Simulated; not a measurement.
Single-point calculation of BCl3 (charge −1)

- system: BCl3, charge −1, multiplicity 2
- method: SVWN5/def2-TZVP, UKS

The geometry was optimised with B3LYP/def2-SVP.

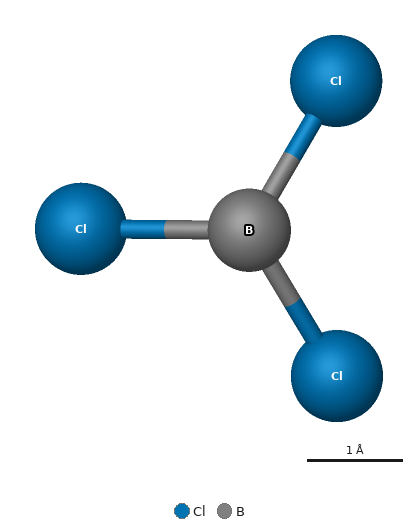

Figure 1. The structure (ball-and-stick view, seen at a tilt). Bond lengths as drawn: B–Cl 1.88 Å.

## The input
```yaml
basis:
  gaussian:
    orbitals: def2-TZVP
crystal:
  periodic: [false, false, false]
  atoms:
    - {symbol: Cl, position_ang: [-0.381234, 0.456213, 1.699171]}
    - {symbol: B, position_ang: [0.344222, 0.232192, -0.018994]}
    - {symbol: Cl, position_ang: [0.858571, -1.547742, -0.328462]}
    - {symbol: Cl, position_ang: [-0.821569, 0.859326, -1.351706]}
total_charge: -1
magnetization:
  spin_polarized: true
  initial_magnetization: 1
hamiltonian:
  xc: {name: SVWN5}
```

Hardware: 1 thread of Intel Xeon @ 2.50GHz (Skylake/Cascade Lake), 12 GiB of memory available, shared host.

Launched with:
```bash
dft run in.yaml --threads 1 --pin off --max-ram 3480MiB --events-out events.jsonl --progress --plain --runs-dir runs
```

## Log
```
Functional definition: SVWN5
  name "SVWN5"
  exchange = slater_x
  correlation = vwn5_c
937 factors; their error is unknown
mean field evaluation 1: about -38120.5749 eV, gradient 1.0e1 eV
mean field evaluation 2: about -38119.7560 eV, gradient 1.6e1 eV
mean field evaluation 4: about -38121.0561 eV, gradient 1.1e0 eV
mean field evaluation 8: about -38121.0562 eV, gradient 6.8e-2 eV
mean field evaluation 16: about -38121.0562 eV, gradient 2.0e-5 eV
mean field -38121.05619977 eV, -1400.9229759615 hartree, gradient 2.0e-5 eV, S^2 0.751682; 0 other end points of the search recorded, 0 dependent functions left out
reference -38121.05622965 eV, -1400.9229770597 hartree; 29, 28 occupied and 113, 114 virtual orbitals, 937 factors
Total energy: -38121.05622965 eV, -1400.9229770597 hartree
```

## Key numbers

| quantity | value |
| --- | --- |
| outcome | converged |
| total energy | −1400.922977 hartree |
| basis functions | 142 |
| ⟨S²⟩ | 0.752 |
| SCF solution under orbital rotations | stable |
| wall time | 3 s |
| peak memory | 0.19 GiB |
